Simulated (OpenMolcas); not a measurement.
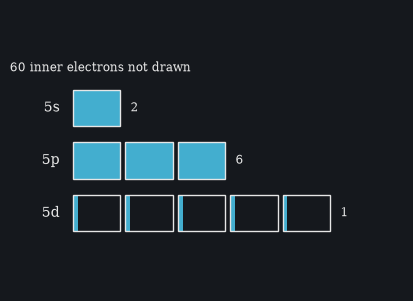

**Figure 1.** The outer shells of the leading configuration of the lowest level: a box for each of the 2l + 1 orbitals, shaded by the share of the shell that is filled, with the electron count at the right.

# Multiconfigurational calculation for Ta⁴⁺ complex

Ta⁴⁺ with 6 ligands (S; octahedron, 2.54 Å), neutralised by 6 outer point charges of +1.3 e, whose field is part of the energies. Computed at this level: state-averaged SS-CASPT2, IPEA shift 0.25, imaginary shift 0.1 hartree, active space 1 electron in the shell 5d, basis ANO-RCC-VTZP on the metal and ANO-RCC-VDZP on the ligands, DKH2 scalar Hamiltonian, spin-orbit coupling by RASSI with atomic mean-field integrals (OpenMolcas).

## Results in brief

```
                                 quantity                                                                 value
                                  outcome                                                             converged
      energy of the lowest spin-free term                                                  −17986.66743 hartree
    energy of the lowest spin-orbit level                                                  −17986.67472 hartree
                CASPT2 correlation energy                                                       −1.0359 hartree
largest spread among components of a term                                                              1.4 cm⁻¹
                  lowest reference weight                                                                 0.625
                                 hardware  1 thread of Arm Neoverse V1, 24 GiB of memory available, shared host
                                wall time                                                                  42 s
                              peak memory                                                              0.65 GiB
```

## Notes

Limits: covalent bonds, ligand orbitals missing from the active space; bare point charges leave oxide and sulfide ligands too diffuse, field too small; distances are set from ionic radii, not optimised.

## Input
```
&GATEWAY
Coord
7

Ta 0.0 0.0 0.0
S 2.540000 0.000000 0.000000
S 0.000000 2.540000 0.000000
S -2.540000 0.000000 0.000000
S 0.000000 -2.540000 0.000000
S 0.000000 0.000000 2.540000
S 0.000000 0.000000 -2.540000
Basis=Ta.ANO-RCC-VTZP,S.ANO-RCC-VDZP
Group=XYZ
NoMove
AngMom=0.0 0.0 0.0
AMFI
RICD
XField
3 Angstrom 0
5.140000 0.000000 0.000000 1.333333
0.000000 5.140000 0.000000 1.333333
0.000000 0.000000 5.140000 1.333333
&SEWARD
&RASSCF
FileOrb=start.orb
Symmetry=1
Spin=2
nActEl=1 0 0
Inactive=42 46
Ras2=5 0
CIRoot=5 5 1
SDav=5
CIMx=300
Iter=150 100
PrWF=0.3
OrbListing=Nothing
MaxOrb=0
LevShft=1.0
>>> COPY $Project.JobIph JOB001
&RASSI
NrOfJobIphs=1 5
1 2 3 4 5
IphNames
JOB001
EJob
SpinOrbit
DIPRint=1.0
SOCoupling=1000.0
Subsets=2
Property=9
'ANGMOM' 1 'ANGMOM' 2 'ANGMOM' 3 'MLTPL  1' 1 'MLTPL  1' 2 'MLTPL  1' 3
'AMFI' 1 'AMFI' 2 'AMFI' 3
SOProperty=3
'ANGMOM' 1 'ANGMOM' 2 'ANGMOM' 3
>>> COPY JOB001 $Project.JobIph
&CASPT2
Multistate=5 1 2 3 4 5
NoMult
Frozen=30 34
IPEA=0.25
Imaginary=0.1
MaxIter=60
WThr=0.0 0.3 0.05
PrWF=0.5
NoMix
```

The file start.orb holds starting orbitals from an earlier step. A driver script formed the levels outside the program, from RASSI's spin-orbit matrix and the CASPT2 energies (for multi-state variants, the effective Hamiltonian), averaged over the components of each term or state. The log and the time are those of the CASPT2 step.

Run as:
```bash
OMP_NUM_THREADS=1 MOLCAS_MEM=2457 MOLCAS_PROJECT=a pymolcas a.inp > a.log  # once for each step of the input, in one work folder
```

## The program's output (extracts)
```
--- CASPT2 ---
Orbital specifications:
      -----------------------

      Symmetry species                           1   2
                                                ag  au
      Frozen orbitals                           30  34
      Inactive orbitals                         12  12
      Active orbitals                            5   0
      Secondary orbitals                        58  61
      Deleted orbitals                           0   0
      Number of basis functions                105 107
Type of calculation                        SS-CASPT2
      Fock operator                              state-specific
      IPEA shift                                 0.25
      Real shift                                 0.00
      Imaginary shift                            0.10
      The input orbitals will be transformed to quasi-canonical
Reference energy:      -17985.6314963190
      E2 (Non-variational):      -1.0322897902
      Shift correction:          -0.0036434177
      E2 (Variational):          -1.0359332079
      Total energy:          -17986.6674295269
      Residual norm:              0.0000001263
      Reference weight:           0.63127
      Contributions to the CASPT2 correlation energy
      Active & Virtual Only:          0.0000000004
      One Inactive Excited:          -0.0371256011
      Two Inactive Excited:          -0.9951641895
Reference energy:      -17985.6314963189
      E2 (Non-variational):      -1.0322954438
      Shift correction:          -0.0036436675
      E2 (Variational):          -1.0359391113
      Total energy:          -17986.6674354302
      Residual norm:              0.0000001263
      Reference weight:           0.63127
      Contributions to the CASPT2 correlation energy
      Active & Virtual Only:          0.0000000004
      One Inactive Excited:          -0.0371262768
      Two Inactive Excited:          -0.9951691675
::    CASPT2 Root  1     Total energy: -17986.66742953
::    CASPT2 Root  2     Total energy: -17986.66743543
::    CASPT2 Root  3     Total energy: -17986.66743536
::    CASPT2 Root  4     Total energy: -17986.63154676
::    CASPT2 Root  5     Total energy: -17986.63155311
```

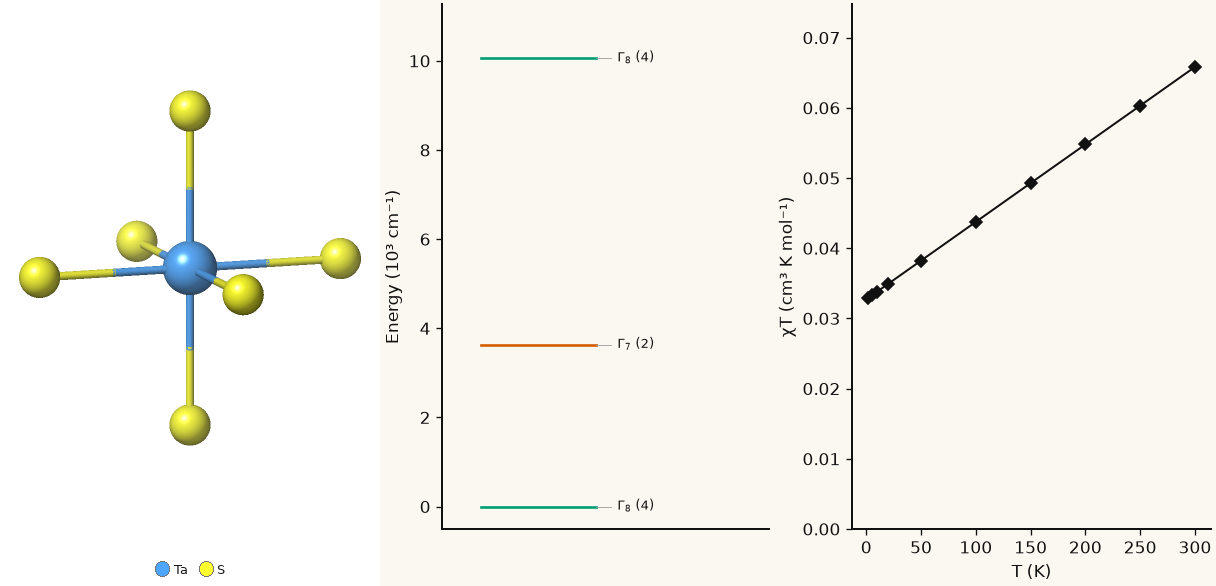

**Figure 2.** Ta⁴⁺ (5d) with 6 ligands, S²⁻, at 2.54 Å (arrangement: octahedron, Oh), neutralised by outer point charges of +1.3 e, and its levels and susceptibility. Labels give the representation in O, Td, D4 or D3 as the site allows (double group for half-integer spin) where it could be assigned and, in brackets, the degeneracy; spin-free states, where drawn, share the zero of the spin-orbit levels. Powder susceptibility by Van Vleck's formula. The ground level is Γ₈, 4-fold degenerate, 100 % from states of spin multiplicity 2. The next level lies at 3,630 cm⁻¹ (Γ₇). χT is 0.0329 cm³ K mol⁻¹ at 2 K and 0.0658 at 300 K, an effective moment of 0.73 μB.
